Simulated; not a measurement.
# Molecular dynamics, with input and output: ZrHOF3 (part 1 of 2)

- system: ZrHOF3
- method: RKS B3LYP/def2-SVP

It belongs to a series of runs on one base structure; here: dynamics from the start.

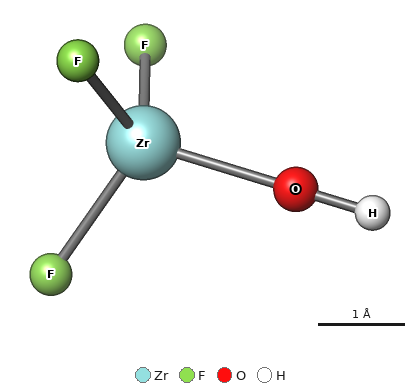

*The starting structure (ball-and-stick view, seen at a tilt). Sticks mark near contacts.*

## Input
```yaml
crystal:
  periodic: [false, false, false]
  atoms:
    - { symbol: Zr, position_ang: [-0.051039, -0.088377, 0.007236] }
    - { symbol: F, position_ang: [0.013259, -0.020366, 1.918834] }
    - { symbol: F, position_ang: [1.720401, 0.122245, -0.685894] }
    - { symbol: O, position_ang: [-1.17694, 1.305304, -0.655103] }
    - { symbol: H, position_ang: [-1.743052, 2.004268, -0.989666] }
    - { symbol: F, position_ang: [-0.735929, -1.791274, -0.535008] }
basis:
  gaussian: { orbitals: def2-SVP }
hamiltonian:
  xc: b3lyp
md:
  timestep: 0.5
  n_steps: 150
  ensemble: nvt_langevin
  temperature: 700.0
  initial_velocities: maxwell_boltzmann
  seed: 185153
  friction: 0.05
```

Run on 1 thread of Arm Neoverse V2, 24 GiB of memory available, shared host.

Command:
```bash
dft run input.yaml --threads 1 --pin off --max-ram 2048MiB --backend cpu --events-out ev --progress --plain --runs-dir out
```

## Output
```
Engine: dft, aarch64-unknown-linux-gnu
Functional definition: B3LYP
  parameter a0 = 0.2
  parameter ax = 0.72
  parameter ac = 0.81
  exchange = (1 - a0 - ax)*slater_x + ax*b88_x + a0*exact_x
  correlation = (1 - ac)*vwn_rpa_c + ac*lyp_c
966 factors; integrals over basis functions are off by at most 3.0e-4 eV
mean field evaluation 1: about -11484.4745 eV, gradient 8.2e1 eV
mean field evaluation 2: about -11417.0566 eV, gradient 2.1e2 eV
mean field evaluation 4: about -11495.3939 eV, gradient 1.1e1 eV
mean field evaluation 8: about -11495.6216 eV, gradient 4.2e-1 eV
mean field evaluation 16: about -11495.6219 eV, gradient 4.4e-6 eV
mean field -11495.62194375 eV, -422.4563144205 hartree, gradient 4.8e-6 eV, S^2 0.000000; 0 other end points of the search recorded, 0 dependent functions left out
the calculation of the forces begins
reference -11495.62224759 eV, -422.4563255863 hartree; 24, 24 occupied and 68, 68 virtual orbitals, 966 factors
md step     0: t =     0.00 fs  T =   583.3 K  F+E_penalty+E_count = -11495.62194375 eV  E_kin = 0.452410 eV  (28 SCF iters)
these checks for a lower state are left out or cut short: starts, cluster_reference, orbital_swaps, neighbouring_geometries, increment
966 factors; integrals over basis functions are off by at most 3.0e-4 eV
mean field -11495.61028049 eV, -422.4558858035 hartree, gradient 5.8e-6 eV, S^2 0.000000; 0 other end points of the search recorded, 0 dependent functions left out
the calculation of the forces begins
reference -11495.61058411 eV, -422.4558969615 hartree; 24, 24 occupied and 68, 68 virtual orbitals, 966 factors
md step     1: t =     0.50 fs  T =   728.8 K  F+E_penalty+E_count = -11495.61028049 eV  E_kin = 0.565264 eV  (31 SCF iters)
[... from here on the SCF iterations and repeated set-up lines of each step are left out, up to the last step ...]
md step     2: t =     1.00 fs  T =   635.6 K  F+E_penalty+E_count = -11495.58122474 eV  E_kin = 0.492979 eV  (30 SCF iters)
md step     3: t =     1.50 fs  T =   472.0 K  F+E_penalty+E_count = -11495.56210725 eV  E_kin = 0.366066 eV  (30 SCF iters)
md step     4: t =     2.00 fs  T =   554.2 K  F+E_penalty+E_count = -11495.56662070 eV  E_kin = 0.429825 eV  (30 SCF iters)
md step     5: t =     2.50 fs  T =   571.1 K  F+E_penalty+E_count = -11495.58421296 eV  E_kin = 0.442914 eV  (30 SCF iters)
md step     6: t =     3.00 fs  T =   686.0 K  F+E_penalty+E_count = -11495.59771426 eV  E_kin = 0.531998 eV  (31 SCF iters)
md step     7: t =     3.50 fs  T =   720.6 K  F+E_penalty+E_count = -11495.59505948 eV  E_kin = 0.558907 eV  (31 SCF iters)
md step     8: t =     4.00 fs  T =   671.6 K  F+E_penalty+E_count = -11495.57812991 eV  E_kin = 0.520894 eV  (31 SCF iters)
md step     9: t =     4.50 fs  T =   717.4 K  F+E_penalty+E_count = -11495.54856246 eV  E_kin = 0.556369 eV  (31 SCF iters)
md step    10: t =     5.00 fs  T =   665.3 K  F+E_penalty+E_count = -11495.51534281 eV  E_kin = 0.515949 eV  (31 SCF iters)
md step    11: t =     5.50 fs  T =   609.8 K  F+E_penalty+E_count = -11495.49549414 eV  E_kin = 0.472907 eV  (32 SCF iters)
md step    12: t =     6.00 fs  T =   666.1 K  F+E_penalty+E_count = -11495.48781683 eV  E_kin = 0.516615 eV  (30 SCF iters)
md step    13: t =     6.50 fs  T =   637.4 K  F+E_penalty+E_count = -11495.49248152 eV  E_kin = 0.494362 eV  (31 SCF iters)
md step    14: t =     7.00 fs  T =   769.7 K  F+E_penalty+E_count = -11495.50567480 eV  E_kin = 0.596957 eV  (31 SCF iters)
md step    15: t =     7.50 fs  T =   760.4 K  F+E_penalty+E_count = -11495.51379353 eV  E_kin = 0.589698 eV  (31 SCF iters)
md step    16: t =     8.00 fs  T =   769.3 K  F+E_penalty+E_count = -11495.51285690 eV  E_kin = 0.596644 eV  (31 SCF iters)
md step    17: t =     8.50 fs  T =   750.9 K  F+E_penalty+E_count = -11495.50071400 eV  E_kin = 0.582380 eV  (31 SCF iters)
md step    18: t =     9.00 fs  T =   643.8 K  F+E_penalty+E_count = -11495.47645947 eV  E_kin = 0.499324 eV  (28 SCF iters)
md step    19: t =     9.50 fs  T =   578.4 K  F+E_penalty+E_count = -11495.44065176 eV  E_kin = 0.448564 eV  (31 SCF iters)
md step    20: t =    10.00 fs  T =   634.9 K  F+E_penalty+E_count = -11495.40763679 eV  E_kin = 0.492441 eV  (31 SCF iters)
md step    21: t =    10.50 fs  T =   668.2 K  F+E_penalty+E_count = -11495.39831478 eV  E_kin = 0.518216 eV  (30 SCF iters)
md step    22: t =    11.00 fs  T =   718.4 K  F+E_penalty+E_count = -11495.41039759 eV  E_kin = 0.557167 eV  (31 SCF iters)
md step    23: t =    11.50 fs  T =   823.8 K  F+E_penalty+E_count = -11495.42853977 eV  E_kin = 0.638877 eV  (31 SCF iters)
md step    24: t =    12.00 fs  T =   876.2 K  F+E_penalty+E_count = -11495.44071923 eV  E_kin = 0.679551 eV  (31 SCF iters)
md step    25: t =    12.50 fs  T =   999.6 K  F+E_penalty+E_count = -11495.43583623 eV  E_kin = 0.775242 eV  (31 SCF iters)
md step    26: t =    13.00 fs  T =  1017.0 K  F+E_penalty+E_count = -11495.41401898 eV  E_kin = 0.788738 eV  (31 SCF iters)
md step    27: t =    13.50 fs  T =   992.5 K  F+E_penalty+E_count = -11495.38572785 eV  E_kin = 0.769711 eV  (32 SCF iters)
md step    28: t =    14.00 fs  T =  1009.7 K  F+E_penalty+E_count = -11495.36485790 eV  E_kin = 0.783065 eV  (31 SCF iters)
md step    29: t =    14.50 fs  T =  1038.2 K  F+E_penalty+E_count = -11495.36065861 eV  E_kin = 0.805203 eV  (31 SCF iters)
md step    30: t =    15.00 fs  T =  1082.2 K  F+E_penalty+E_count = -11495.37224892 eV  E_kin = 0.839291 eV  (31 SCF iters)
md step    31: t =    15.50 fs  T =  1001.6 K  F+E_penalty+E_count = -11495.39730434 eV  E_kin = 0.776779 eV  (32 SCF iters)
md step    32: t =    16.00 fs  T =  1028.7 K  F+E_penalty+E_count = -11495.42581600 eV  E_kin = 0.797805 eV  (32 SCF iters)
md step    33: t =    16.50 fs  T =  1201.0 K  F+E_penalty+E_count = -11495.45080041 eV  E_kin = 0.931438 eV  (31 SCF iters)
md step    34: t =    17.00 fs  T =  1164.6 K  F+E_penalty+E_count = -11495.46069429 eV  E_kin = 0.903180 eV  (32 SCF iters)
md step    35: t =    17.50 fs  T =  1110.3 K  F+E_penalty+E_count = -11495.44936512 eV  E_kin = 0.861097 eV  (31 SCF iters)
md step    36: t =    18.00 fs  T =  1247.2 K  F+E_penalty+E_count = -11495.42469661 eV  E_kin = 0.967268 eV  (29 SCF iters)
md step    37: t =    18.50 fs  T =  1151.7 K  F+E_penalty+E_count = -11495.40227841 eV  E_kin = 0.893224 eV  (31 SCF iters)
md step    38: t =    19.00 fs  T =  1104.3 K  F+E_penalty+E_count = -11495.38978894 eV  E_kin = 0.856443 eV  (30 SCF iters)
md step    39: t =    19.50 fs  T =  1216.7 K  F+E_penalty+E_count = -11495.39531157 eV  E_kin = 0.943610 eV  (30 SCF iters)
md step    40: t =    20.00 fs  T =  1022.0 K  F+E_penalty+E_count = -11495.41461707 eV  E_kin = 0.792623 eV  (30 SCF iters)
md step    41: t =    20.50 fs  T =  1004.4 K  F+E_penalty+E_count = -11495.42941036 eV  E_kin = 0.778951 eV  (31 SCF iters)
md step    42: t =    21.00 fs  T =   974.3 K  F+E_penalty+E_count = -11495.42183866 eV  E_kin = 0.755627 eV  (30 SCF iters)
md step    43: t =    21.50 fs  T =  1111.0 K  F+E_penalty+E_count = -11495.39110001 eV  E_kin = 0.861615 eV  (31 SCF iters)
md step    44: t =    22.00 fs  T =   980.2 K  F+E_penalty+E_count = -11495.34583222 eV  E_kin = 0.760171 eV  (31 SCF iters)
md step    45: t =    22.50 fs  T =   918.0 K  F+E_penalty+E_count = -11495.30703241 eV  E_kin = 0.711983 eV  (32 SCF iters)
md step    46: t =    23.00 fs  T =   989.9 K  F+E_penalty+E_count = -11495.28499028 eV  E_kin = 0.767705 eV  (33 SCF iters)
md step    47: t =    23.50 fs  T =  1175.8 K  F+E_penalty+E_count = -11495.28486634 eV  E_kin = 0.911889 eV  (32 SCF iters)
md step    48: t =    24.00 fs  T =  1308.1 K  F+E_penalty+E_count = -11495.30313811 eV  E_kin = 1.014529 eV  (32 SCF iters)
md step    49: t =    24.50 fs  T =  1259.6 K  F+E_penalty+E_count = -11495.32515472 eV  E_kin = 0.976885 eV  (32 SCF iters)
md step    50: t =    25.00 fs  T =  1306.6 K  F+E_penalty+E_count = -11495.33915832 eV  E_kin = 1.013317 eV  (32 SCF iters)
md step    51: t =    25.50 fs  T =  1143.3 K  F+E_penalty+E_count = -11495.32914451 eV  E_kin = 0.886675 eV  (31 SCF iters)
md step    52: t =    26.00 fs  T =   923.5 K  F+E_penalty+E_count = -11495.28801008 eV  E_kin = 0.716253 eV  (31 SCF iters)
md step    53: t =    26.50 fs  T =   857.1 K  F+E_penalty+E_count = -11495.23846589 eV  E_kin = 0.664727 eV  (31 SCF iters)
md step    54: t =    27.00 fs  T =   779.1 K  F+E_penalty+E_count = -11495.20579503 eV  E_kin = 0.604202 eV  (31 SCF iters)
md step    55: t =    27.50 fs  T =   778.0 K  F+E_penalty+E_count = -11495.19855004 eV  E_kin = 0.603419 eV  (28 SCF iters)
md step    56: t =    28.00 fs  T =   868.0 K  F+E_penalty+E_count = -11495.21067932 eV  E_kin = 0.673209 eV  (31 SCF iters)
md step    57: t =    28.50 fs  T =   725.4 K  F+E_penalty+E_count = -11495.21892916 eV  E_kin = 0.562587 eV  (31 SCF iters)
md step    58: t =    29.00 fs  T =   782.8 K  F+E_penalty+E_count = -11495.21784853 eV  E_kin = 0.607100 eV  (31 SCF iters)
md step    59: t =    29.50 fs  T =   694.7 K  F+E_penalty+E_count = -11495.20546483 eV  E_kin = 0.538755 eV  (31 SCF iters)
md step    60: t =    30.00 fs  T =   597.5 K  F+E_penalty+E_count = -11495.18601340 eV  E_kin = 0.463379 eV  (32 SCF iters)
md step    61: t =    30.50 fs  T =   553.5 K  F+E_penalty+E_count = -11495.16472801 eV  E_kin = 0.429302 eV  (31 SCF iters)
md step    62: t =    31.00 fs  T =   639.8 K  F+E_penalty+E_count = -11495.14927701 eV  E_kin = 0.496195 eV  (31 SCF iters)
md step    63: t =    31.50 fs  T =   730.9 K  F+E_penalty+E_count = -11495.13878010 eV  E_kin = 0.566837 eV  (31 SCF iters)
md step    64: t =    32.00 fs  T =   633.5 K  F+E_penalty+E_count = -11495.12820875 eV  E_kin = 0.491311 eV  (31 SCF iters)
md step    65: t =    32.50 fs  T =   652.3 K  F+E_penalty+E_count = -11495.11979867 eV  E_kin = 0.505882 eV  (32 SCF iters)
md step    66: t =    33.00 fs  T =   700.0 K  F+E_penalty+E_count = -11495.11671040 eV  E_kin = 0.542865 eV  (33 SCF iters)
md step    67: t =    33.50 fs  T =   691.8 K  F+E_penalty+E_count = -11495.11768987 eV  E_kin = 0.536496 eV  (32 SCF iters)
md step    68: t =    34.00 fs  T =   749.1 K  F+E_penalty+E_count = -11495.12075737 eV  E_kin = 0.580977 eV  (31 SCF iters)
md step    69: t =    34.50 fs  T =   754.9 K  F+E_penalty+E_count = -11495.11963969 eV  E_kin = 0.585466 eV  (32 SCF iters)
md step    70: t =    35.00 fs  T =   687.2 K  F+E_penalty+E_count = -11495.11302994 eV  E_kin = 0.532941 eV  (31 SCF iters)
md step    71: t =    35.50 fs  T =   642.9 K  F+E_penalty+E_count = -11495.10215670 eV  E_kin = 0.498570 eV  (31 SCF iters)
md step    72: t =    36.00 fs  T =   687.9 K  F+E_penalty+E_count = -11495.08982470 eV  E_kin = 0.533544 eV  (31 SCF iters)
md step    73: t =    36.50 fs  T =   858.0 K  F+E_penalty+E_count = -11495.08396115 eV  E_kin = 0.665411 eV  (27 SCF iters)
md step    74: t =    37.00 fs  T =  1010.8 K  F+E_penalty+E_count = -11495.09681460 eV  E_kin = 0.783965 eV  (31 SCF iters)
md step    75: t =    37.50 fs  T =  1062.2 K  F+E_penalty+E_count = -11495.12557915 eV  E_kin = 0.823810 eV  (31 SCF iters)
md step    76: t =    38.00 fs  T =   991.6 K  F+E_penalty+E_count = -11495.15410943 eV  E_kin = 0.769054 eV  (31 SCF iters)
md step    77: t =    38.50 fs  T =   901.5 K  F+E_penalty+E_count = -11495.17426816 eV  E_kin = 0.699199 eV  (32 SCF iters)
md step    78: t =    39.00 fs  T =   875.5 K  F+E_penalty+E_count = -11495.18826514 eV  E_kin = 0.678977 eV  (32 SCF iters)
md step    79: t =    39.50 fs  T =   826.5 K  F+E_penalty+E_count = -11495.19595569 eV  E_kin = 0.641024 eV  (32 SCF iters)
md step    80: t =    40.00 fs  T =   797.1 K  F+E_penalty+E_count = -11495.19377140 eV  E_kin = 0.618178 eV  (32 SCF iters)
md step    81: t =    40.50 fs  T =   784.7 K  F+E_penalty+E_count = -11495.18469898 eV  E_kin = 0.608614 eV  (32 SCF iters)
md step    82: t =    41.00 fs  T =   800.0 K  F+E_penalty+E_count = -11495.17987576 eV  E_kin = 0.620466 eV  (32 SCF iters)
md step    83: t =    41.50 fs  T =   803.1 K  F+E_penalty+E_count = -11495.18650486 eV  E_kin = 0.622871 eV  (32 SCF iters)
md step    84: t =    42.00 fs  T =   778.0 K  F+E_penalty+E_count = -11495.20178253 eV  E_kin = 0.603389 eV  (31 SCF iters)
md step    85: t =    42.50 fs  T =   677.8 K  F+E_penalty+E_count = -11495.22217106 eV  E_kin = 0.525650 eV  (32 SCF iters)
md step    86: t =    43.00 fs  T =   679.4 K  F+E_penalty+E_count = -11495.24772526 eV  E_kin = 0.526895 eV  (31 SCF iters)
md step    87: t =    43.50 fs  T =   541.7 K  F+E_penalty+E_count = -11495.27095651 eV  E_kin = 0.420129 eV  (31 SCF iters)
md step    88: t =    44.00 fs  T =   579.2 K  F+E_penalty+E_count = -11495.28770833 eV  E_kin = 0.449202 eV  (31 SCF iters)
md step    89: t =    44.50 fs  T =   636.5 K  F+E_penalty+E_count = -11495.29421064 eV  E_kin = 0.493632 eV  (31 SCF iters)
md step    90: t =    45.00 fs  T =   766.7 K  F+E_penalty+E_count = -11495.29088791 eV  E_kin = 0.594647 eV  (31 SCF iters)
md step    91: t =    45.50 fs  T =   686.1 K  F+E_penalty+E_count = -11495.28117805 eV  E_kin = 0.532095 eV  (28 SCF iters)
md step    92: t =    46.00 fs  T =   629.4 K  F+E_penalty+E_count = -11495.27080859 eV  E_kin = 0.488106 eV  (31 SCF iters)
md step    93: t =    46.50 fs  T =   587.6 K  F+E_penalty+E_count = -11495.27193429 eV  E_kin = 0.455726 eV  (31 SCF iters)
md step    94: t =    47.00 fs  T =   645.5 K  F+E_penalty+E_count = -11495.28608966 eV  E_kin = 0.500604 eV  (31 SCF iters)
md step    95: t =    47.50 fs  T =   685.5 K  F+E_penalty+E_count = -11495.30127004 eV  E_kin = 0.531620 eV  (31 SCF iters)
md step    96: t =    48.00 fs  T =   700.8 K  F+E_penalty+E_count = -11495.31004949 eV  E_kin = 0.543506 eV  (32 SCF iters)
md step    97: t =    48.50 fs  T =   750.1 K  F+E_penalty+E_count = -11495.29779647 eV  E_kin = 0.581729 eV  (32 SCF iters)
md step    98: t =    49.00 fs  T =   860.0 K  F+E_penalty+E_count = -11495.26092411 eV  E_kin = 0.666944 eV  (33 SCF iters)
md step    99: t =    49.50 fs  T =   757.3 K  F+E_penalty+E_count = -11495.21035142 eV  E_kin = 0.587307 eV  (32 SCF iters)
md step   100: t =    50.00 fs  T =   717.3 K  F+E_penalty+E_count = -11495.16482844 eV  E_kin = 0.556329 eV  (32 SCF iters)
md step   101: t =    50.50 fs  T =   644.9 K  F+E_penalty+E_count = -11495.14708618 eV  E_kin = 0.500138 eV  (33 SCF iters)
md step   102: t =    51.00 fs  T =   603.3 K  F+E_penalty+E_count = -11495.15499037 eV  E_kin = 0.467922 eV  (33 SCF iters)
md step   103: t =    51.50 fs  T =   645.5 K  F+E_penalty+E_count = -11495.17860039 eV  E_kin = 0.500595 eV  (32 SCF iters)
md step   104: t =    52.00 fs  T =   740.0 K  F+E_penalty+E_count = -11495.21072607 eV  E_kin = 0.573886 eV  (33 SCF iters)
md step   105: t =    52.50 fs  T =   704.5 K  F+E_penalty+E_count = -11495.23649292 eV  E_kin = 0.546382 eV  (32 SCF iters)
md step   106: t =    53.00 fs  T =   648.6 K  F+E_penalty+E_count = -11495.24111413 eV  E_kin = 0.503034 eV  (32 SCF iters)
md step   107: t =    53.50 fs  T =   664.5 K  F+E_penalty+E_count = -11495.23320523 eV  E_kin = 0.515326 eV  (31 SCF iters)
md step   108: t =    54.00 fs  T =   503.3 K  F+E_penalty+E_count = -11495.22085332 eV  E_kin = 0.390368 eV  (31 SCF iters)
md step   109: t =    54.50 fs  T =   616.8 K  F+E_penalty+E_count = -11495.21721041 eV  E_kin = 0.478372 eV  (28 SCF iters)
md step   110: t =    55.00 fs  T =   568.1 K  F+E_penalty+E_count = -11495.22569241 eV  E_kin = 0.440561 eV  (31 SCF iters)
md step   111: t =    55.50 fs  T =   477.7 K  F+E_penalty+E_count = -11495.23905842 eV  E_kin = 0.370482 eV  (31 SCF iters)
md step   112: t =    56.00 fs  T =   476.9 K  F+E_penalty+E_count = -11495.24933591 eV  E_kin = 0.369878 eV  (32 SCF iters)
md step   113: t =    56.50 fs  T =   464.8 K  F+E_penalty+E_count = -11495.25282920 eV  E_kin = 0.360458 eV  (31 SCF iters)
md step   114: t =    57.00 fs  T =   544.3 K  F+E_penalty+E_count = -11495.25135715 eV  E_kin = 0.422126 eV  (33 SCF iters)
md step   115: t =    57.50 fs  T =   474.5 K  F+E_penalty+E_count = -11495.24837572 eV  E_kin = 0.367988 eV  (32 SCF iters)
md step   116: t =    58.00 fs  T =   513.2 K  F+E_penalty+E_count = -11495.24740872 eV  E_kin = 0.398004 eV  (31 SCF iters)
md step   117: t =    58.50 fs  T =   499.1 K  F+E_penalty+E_count = -11495.25215418 eV  E_kin = 0.387057 eV  (24 SCF iters)
md step   118: t =    59.00 fs  T =   560.0 K  F+E_penalty+E_count = -11495.26572975 eV  E_kin = 0.434341 eV  (32 SCF iters)
md step   119: t =    59.50 fs  T =   635.8 K  F+E_penalty+E_count = -11495.28334045 eV  E_kin = 0.493128 eV  (31 SCF iters)
md step   120: t =    60.00 fs  T =   642.9 K  F+E_penalty+E_count = -11495.30099236 eV  E_kin = 0.498639 eV  (31 SCF iters)
md step   121: t =    60.50 fs  T =   561.5 K  F+E_penalty+E_count = -11495.31427611 eV  E_kin = 0.435472 eV  (31 SCF iters)
md step   122: t =    61.00 fs  T =   576.0 K  F+E_penalty+E_count = -11495.32123065 eV  E_kin = 0.446723 eV  (31 SCF iters)
md step   123: t =    61.50 fs  T =   732.3 K  F+E_penalty+E_count = -11495.32180410 eV  E_kin = 0.567963 eV  (31 SCF iters)
md step   124: t =    62.00 fs  T =   658.7 K  F+E_penalty+E_count = -11495.32028994 eV  E_kin = 0.510831 eV  (32 SCF iters)
```

Time and hardware: the B3LYP/def2-SVP dynamics run behind this (6 atoms in its input) needed 11 min of wall time on one thread of Arm Neoverse V2. The machine was shared, and the program was a development build.
